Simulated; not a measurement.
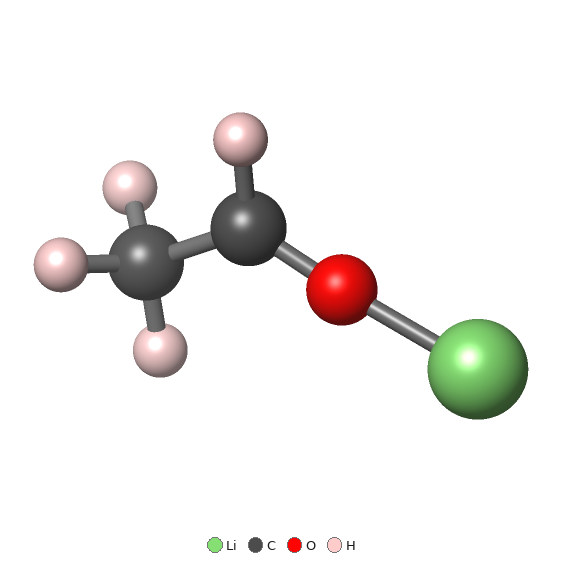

Simulated data, not a measurement (program: the program).

Every bond is drawn as one stick, whatever its order.

Charge +1, singlet.

### Count the atoms of each element.

C2H4LiO(+), 8 atoms: 2 carbon, 4 hydrogen, 1 lithium and 1 oxygen.

### Give the symmetry (Schoenflies symbol).

Cs.

### Count the bonded pairs by element.

4 C–H, 1 C–C, 1 Li–O, 1 C–O. Sticks follow a distance rule.

### How many atoms are distinct by symmetry?

7: 1 Li, 1 C, 1 C, 1 O, 1 H, 2 H, 1 H.

Run time: the run behind this (8 atoms in its input) needed 7 s (wall time) on 2 threads (processor not recorded). The program was a development build.
